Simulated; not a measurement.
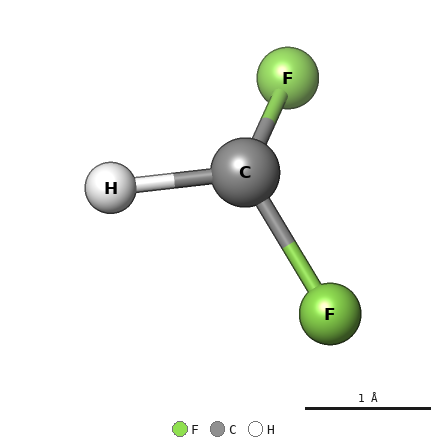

A ball-and-stick model of a molecule.

Charge 0, doublet.

What does the picture show?

It has 4 atoms: 1 carbon, 1 hydrogen and 2 fluorine (CHF₂). This geometry has Cs symmetry. It is an open-shell species. Coordination: 1 C trigonal pyramidal.

More results for the same structure follow; atom numbers are the same in all pictures, views and colours differ. Computed geometry: PBE0-D4/def2-TZVP optimisation. No frequency run is at hand to confirm it as a minimum.

### Dipole moment

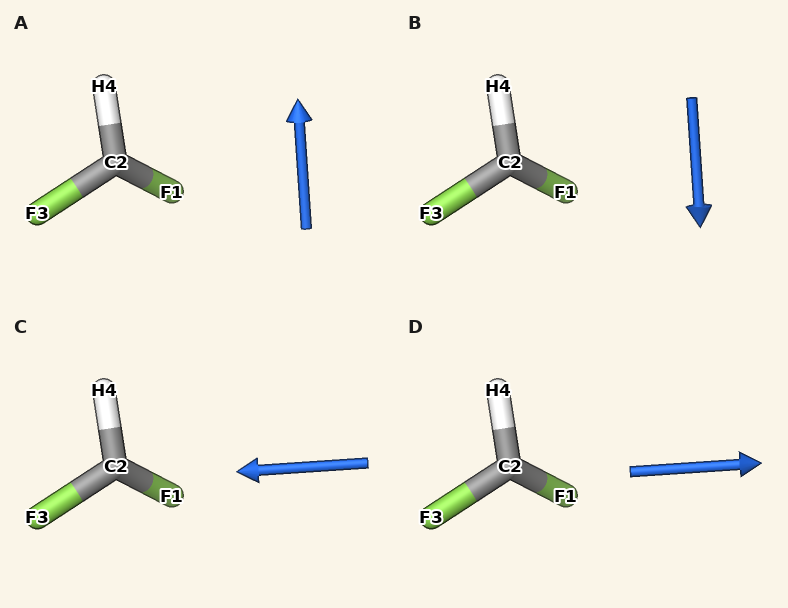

The same molecule four times, each with an arrow. No frequency run is at hand to confirm it as a minimum. Level of theory: UKS PBE0-D4/def2-TZVP.

Which arrow points along the dipole moment, from the negative to the positive end?

A. The dipole moment is 1.33 D; it points from the side of F1, F3 to the side of H4 (the outermost atoms at the two ends).

### Charges

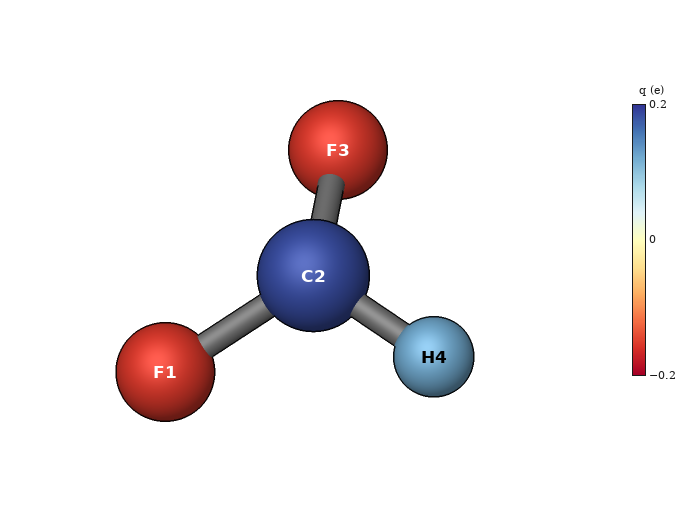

Atoms are coloured by their Mulliken charges. No frequency run is at hand to confirm it as a minimum. Properties computed with UKS PBE0-D4/def2-TZVP.

List the Mulliken charges.

```csv
atom,value (e)
F1,−0.15
C2,0.19
F3,−0.15
H4,0.12
```

### Electronic properties

No frequency run is at hand to confirm it as a minimum. Level of theory: UHF-CCSD(T), frozen core/def2-TZVPP.

Predict the main results.

- ⟨S²⟩ of the determinant: 0.756
- T1 diagnostic: 0.015

Mulliken values depend strongly on the basis set and can even reverse the polarity of a bond.

Wall time of the runs with 4 atoms in the input: PBE0-D4/def2-TZVP, 6.5 s; CCSD(T)/def2-TZVPP, 19 s. They ran on 2 threads of Arm Neoverse V2. Launch command: `dft run in.yaml --threads 2 --pin off --events-out ev --progress --plain --max-ram 4352MiB`. Each time covers all that its run computed. The hosts were shared, and the program was a development build.
